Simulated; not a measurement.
# Run report: Eu₄F, single-point calculation

Eu₄F (slab, 5 atoms in the cell), set up with DFT, PBE, plane waves, PAW.

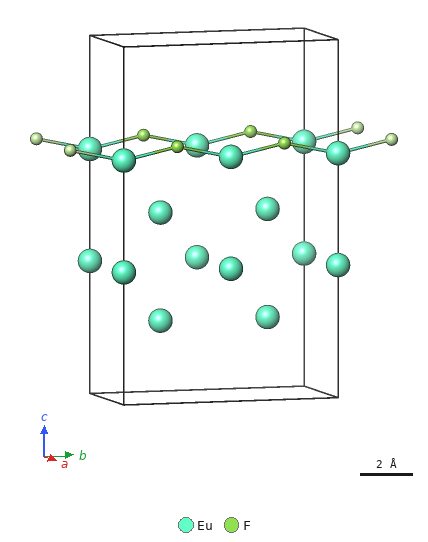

The structure as given in the input (ball-and-stick view of the 1 × 2 repeat of the cell, with the vacuum cut short, seen slightly off an axis; neighbours outside the cell are drawn fainter).

## Input
```yaml
crystal:
  lattice:
    - [4.3850323288, 0.0, 0.0]
    - [0.0, 4.3850323288, 0.0]
    - [0.0, 0.0, 25.5775484932]
  atoms:
    - { symbol: Xx, position: [0.5, 0.5, 0.332322701], spin: 7.82 }
    - { symbol: Eu, position: [0.0, 0.0, 0.4180430414], spin: 7.79 }
    - { symbol: Eu, position: [0.5, 0.5, 0.4982521751], spin: 7.77 }
    - { symbol: Eu, position: [0.0, 0.0, 0.5897618697], spin: 7.82 }
    - { symbol: F, position: [0.0, 0.5, 0.6081808376], spin: 1.0 }
basis:
  ecutwfc: 420
kpoints:
  mp_grid: { grid: [7, 7, 1] }
hamiltonian:
  xc: pbe
scf:
  occupations: { method: gaussian, width: 0.1 }
  lower_state_search: "off"
  max_iter: 60
output:
  forces: true
  eigenvalues: true
magnetization:
  spin_polarized: true
efield:
  axis: 3
  dipole_correction: true
  ramp_width: 0.04
```

Hardware: 4 threads of Arm Neoverse V2, 24 GiB of memory available, shared host.

Run as:
```bash
dft run input.yaml --threads 4 --pin off --max-ram 10240MiB --backend cpu --events-out ev --progress --plain --runs-dir out
```

## Output
```
Error: YAML parse error: error: line 7 column 17: `Xx` is not an element symbol (H … Og, case-exact)
 --> <input>:7:17
  |
5 |     - [0.0, 0.0, 25.5775484932]
6 |   atoms:
7 |     - { symbol: Xx, position: [0.5, 0.5, 0.332322701], spin: 7.82 }
  |                 ^ `Xx` is not an element symbol (H … Og, case-exact)
8 |     - { symbol: Eu, position: [0.0, 0.0, 0.4180430414], spin: 7.79 }
9 |     - { symbol: Eu, position: [0.5, 0.5, 0.4982521751], spin: 7.77 }
  |
```

## Outcome

| quantity | value |
| --- | --- |
| outcome | refused by the program |

## Diagnosis

This input holds a deliberate fault: an unknown element (`crystal.atoms[0].symbol`). The program refused the input: “YAML parse error: error: line 7 column 17: `Xx` is not an element symbol (H … Og, case-exact) --> <input>:7:17 | 5 | - [0.0, 0.0, 25.5775484932] 6 | atoms: 7 | - { symbol: Xx, position: [0.5, 0.5, 0.332322701], spin: 7.82 } | ^ `Xx` is not an element symbol (H … Og, case-exact) 8 | - { symbol: Eu, position: [0.0, 0.0, …”

The run behind this (5 atoms in its input) lasted 0.02 s of wall time on 4 threads of Arm Neoverse V2. The machine was shared, and the program was a development build.
